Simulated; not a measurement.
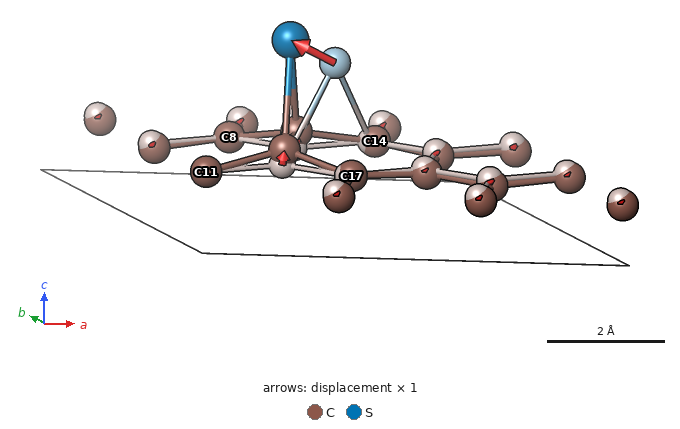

This is a relaxation of a slab of composition C18S. The starting structure is drawn faded, the final one solid; red arrows show the displacements, at their true length.

The picture is a ball-and-stick view of the cell of the calculation, outlined in the plane, without the vacuum (origin shifted), seen slightly off an axis.

It is S on graphene monolayer, set down by a guess. The run was meant to prepare an end point of a later path (adatom hop) calculation, from a guessed geometry; whether the relaxed structure still is that end point isn't judged here.

Level of theory: DFT PBE-D3(BJ), scalar-relativistic, plane waves, PAW. Set-up: plane-wave cutoff 420 eV; k-point mesh 2 × 2 × 1; occupations fermi dirac; smearing width 0.05 eV; collinear spin; atoms relaxed in a fixed cell; force threshold 0.03 eV/Å; at most 60 steps.

Question: Atoms of which element are displaced furthest, and by how much?

Answer: Sulfur: up to 0.89 Å, against 0.28 Å for carbon.

Question: What happened in the run?

Answer: The atom that moves furthest relative to the structure's centre is the S atom (0.89 Å at 61° to the normal (+c side)). By element the largest moves are S 0.89 Å, C 0.28 Å. The cell stays as it was. Among the contacts that change: C–S 2.377 → 3.324 Å, C–S 2.520 → 3.324 Å, C–S 2.046 → 2.797 Å, C–S 2.363 → 2.797 Å. Among the angles between lasting bonds that change: C–C–S 76.2° → 110.9°, C–C–S 84.4° → 111.0°, C–C–S 124.7° → 111.0°. After 8 accepted moves (9 points after the start) the energy has fallen by 3.222 eV per cell of the calculation. Largest force component: 6.8 eV/Å at the start, 0.026 eV/Å at the end. 1 step only repeated the SCF at the same geometry. The program noted that the starting moments weren't kept.

Limits of the set-up: the periodic images lie only 7.4 Å apart, so the values are limited by the cell's size.

The PBE-D3(BJ) relaxation behind this (19 atoms in its input) needed 99 s on 2 threads of Arm Neoverse V2, with a peak memory of 0.95 GiB. The command was `dft run input.yaml --threads 2 --pin off --max-ram 5120MiB --backend cpu --events-out ev --progress --plain --runs-dir out`. The host was shared with other jobs. The program was a development build.
